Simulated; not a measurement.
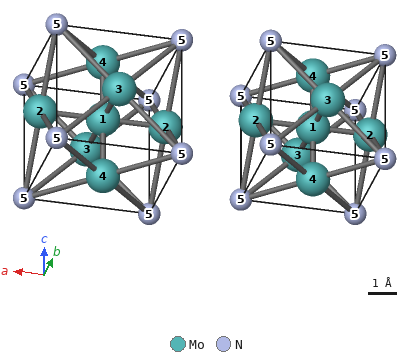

Two geometries of crystalline Mo$_{4}$N (a generated structure, set up in Pm-3m) (coarse preliminary run), drawn at one scale. One is the start of a relaxation, the other its converged end. The picture is a ball-and-stick view of the cell of the calculation, seen from a free direction.

Theory: DFT PBE, scalar-relativistic, plane waves, PAW. (plane-wave cutoff 420 eV; k-point mesh 4 × 4 × 4; occupations gaussian; smearing width 0.1 eV; collinear spin; cell and atoms relaxed; force threshold 0.04 eV/Å; at most 70 steps)

Which geometry has the lower energy?

The left one is the relaxed one. After 5 accepted moves (7 points after the start) the energy has fallen by 619 meV per atom. All forces vanish by symmetry, so only the cell relaxes. Pressure: 53.45 GPa at the start and 0.06 GPa at the end. The SCF was repeated twice at an unchanged geometry on a basis and grid sized afresh for the cell, which shifted the energy by 12.6 meV per atom at most. The atoms keep their places relative to the cell (all moves are under 0.005 Å). Cell: a = b = c 4.250 → 4.655 Å (+9.5 %). Volume +31.4 %. Among the contacts that change: Mo2–N5 3.005 → 3.291 Å, Mo2–Mo3 3.005 → 3.291 Å, Mo1–Mo2 2.125 → 2.327 Å. The space group stays Pm-3m (No. 221). The program noted that the starting moments weren't kept. The run may lie on a higher electronic state than the lowest, so the end point isn't shown to be the ground-state structure. Cost: 80 s on 1 thread of Intel(R) Xeon(R) 6975P-C (Granite Rapids) (shared host), peak memory 0.46 GiB.
